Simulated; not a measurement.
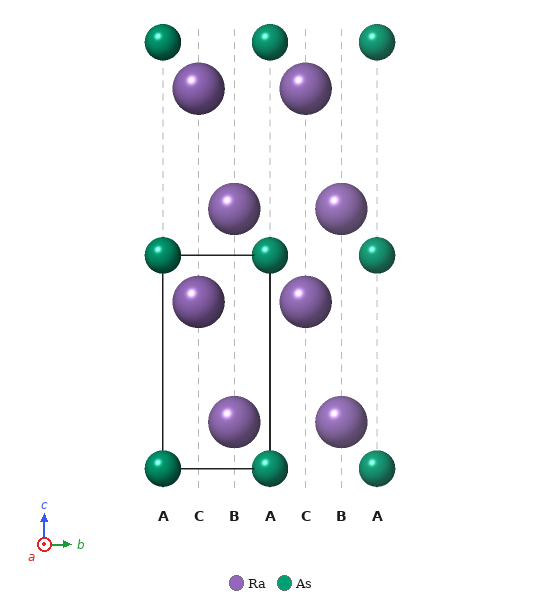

Projection along an edge of the hexagonal mesh, stacking direction c upwards. The dashed lines mark the three columns A (0, 0), B (1/3, 2/3) and C (2/3, 1/3). The sequence starts with the first layer at or above the cell's origin.

Ra2As: coordinates from a relaxation at fixed volume with the program, DFT PBEsol, scalar-relativistic, plane waves, PAW; the starting structure was generated, so it need not be a known form of this composition.

Q: Give the sequence of layers in one repeat, with element and column.

A: As(A) – Ra(B) – Ra(C) (three layers in 8.26 Å).

A run of the PBEsol fixed-volume relaxation behind this (3 atoms in its input) took 21 s of wall time on 4 threads of Arm Neoverse V1, with a peak memory of 1 GiB. The host was shared, so the time is rough. The program was a development build.
